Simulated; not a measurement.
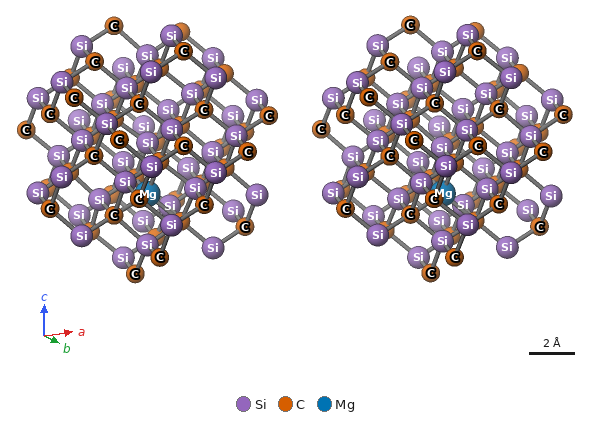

Two geometries of a defect cell of composition Si₃₂C₃₂Mg (cell charge +2), drawn at one scale. One is the start of a relaxation, the other its converged end. Style: ball-and-stick. Shown: the atoms within 5.8 Å of the atom that moves most (axes of the cell of the calculation (origin shifted)), from a free direction.

Computed with DFT, PBEsol, PAW, plane waves. Settings: plane-wave cutoff 420 eV; k-point mesh 1 × 1 × 1; mesh shifted by (0.25, 0.25, 0.25); no spin polarisation; atoms relaxed in a fixed cell; force threshold 0.03 eV/Å; at most 80 steps.

> Which of the two is the end point?

The left one is the relaxed one. The atom that moves furthest is a Si atom (0.21 Å roughly along +c). Largest moves by element: Si 0.21 Å, C 0.10 Å, Mg 0.05 Å. The cell stays as it was. Near-neighbour distances that change, for instance: Si–Si 3.022 → 3.329 Å, Mg–Si 2.108 → 2.350 Å, Mg–Si 2.158 → 2.350 Å, C–Si 1.830 → 2.005 Å. Bond angles that change, for instance: C–Si–C 106.6° → 117.6°, C–Si–C 108.5° → 117.6°, C–Si–C 109.1° → 117.6°. The energy falls by 4.272 eV per cell of the calculation in 5 geometry steps. The largest force component goes from 7.8 to 0.017 eV/Å.

Limits of the set-up: the cell is charged, on a uniform background, and energies carry no finite-size correction.

Time and hardware: the PBEsol relaxation behind this (65 atoms in its input) took 23 s of wall time on 7 threads of Arm Neoverse V2. Launch command: `dft run in.yaml --threads 7 --pin off --max-ram 13300MiB --runs-dir r --events-out ev --progress --plain`. The host was shared, so the time is rough. The program was a development build.
